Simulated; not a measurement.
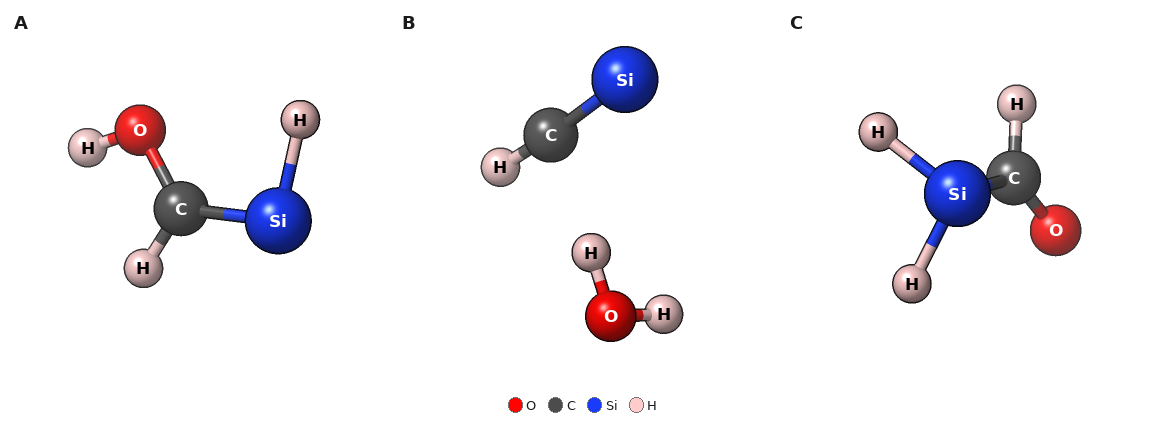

3 stationary structures of one formula. Charge −1, singlet. Geometries: PBE-D4/def2-SVPD. Electronic energies: PBE-D4/def2-SVPD, without zero-point energy. No frequency run is at hand to confirm each as a minimum.

> Rank them by energy, lowest first.

C is lowest (C1); B lies 1.092 eV above it (C1), A lies 1.192 eV above it.

Time and hardware: 3 timed runs behind this (inputs of 6 atoms) took 10 to 18 s of wall time each, on 2 threads of Arm Neoverse V2. The hosts were shared, and the program was a development build.
